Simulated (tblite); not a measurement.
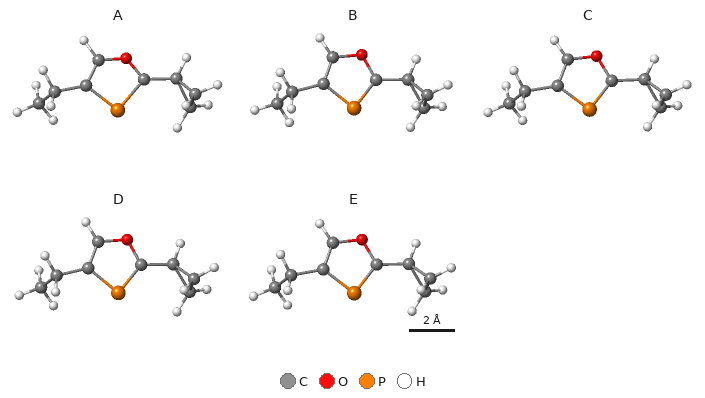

5 geometries from one relaxation of C$_{8}$H$_{11}$OP, in shuffled order. Style: ball-and-stick. Shown face on.

Computed with GFN2-xTB geometry optimisation, gas phase in tblite 0.8.0. 

Q: Put them in the order of the run, from the start to the converged end.

A: A, C, E, D, B. They are steps 0, 4, 8, 21, 48, at +138.3 kJ/mol, +22.8 kJ/mol, +8.90 kJ/mol, +2.11 kJ/mol relative to the last. The largest moves after the best rigid fit, 0.28 Å, are those of H atoms. By element the largest moves are H 0.28 Å, O 0.18 Å, C 0.15 Å, P 0.11 Å. Some distances before and after: C–P 1.925 → 1.723 Å, C–O 1.261 → 1.339 Å, C–H 1.138 → 1.076 Å, C–P 1.837 → 1.780 Å. Bond angles that change, for instance: O–C–P 101.8° → 115.1°, C–O–C 124.1° → 111.4°, O–C–C 126.4° → 116.4°. Over 48 geometry steps the energy falls by 138.3 kJ/mol. Cost: 0.32 s on 1 thread of Arm Neoverse V2, with other jobs on the host.
